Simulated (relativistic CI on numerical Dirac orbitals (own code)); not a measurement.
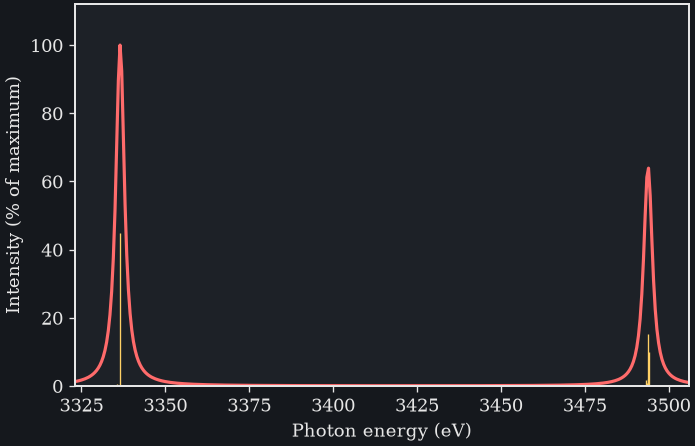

Computed core-level spectrum (absorption) of an ion of charge +4 in a field of Oh symmetry with B40 = −9,590, B60 = −420 cm⁻¹ (Wybourne parameters). Sticks are the strongest transitions, on a scale of their own. Multiplet model: relativistic Dirac–Coulomb–Breit theory, one configuration a step, Slater integrals scaled by 1, 300 K, Voigt broadening (Lorentzian 3 eV, Gaussian 0.5 eV full widths), computed with a radial Dirac CI code.

Q: Identify the element and the shell or line.

A: M₄,₅ X-ray absorption of Th⁴⁺, initial configuration [Rn]. The main maxima lie at 3336.5 eV (100) and 3493.9 eV (64), heights in % of the largest; the centroid is at 3398.3 eV. The lower edge holds 0.61 of the intensity (branching ratio, edges parted at 3415 eV), and the core spin-orbit splitting of the orbitals is 163 eV. The ground state has S = 0.00.

Known limits: free-ion energies, so absolute edge positions are off by a few eV from solids.
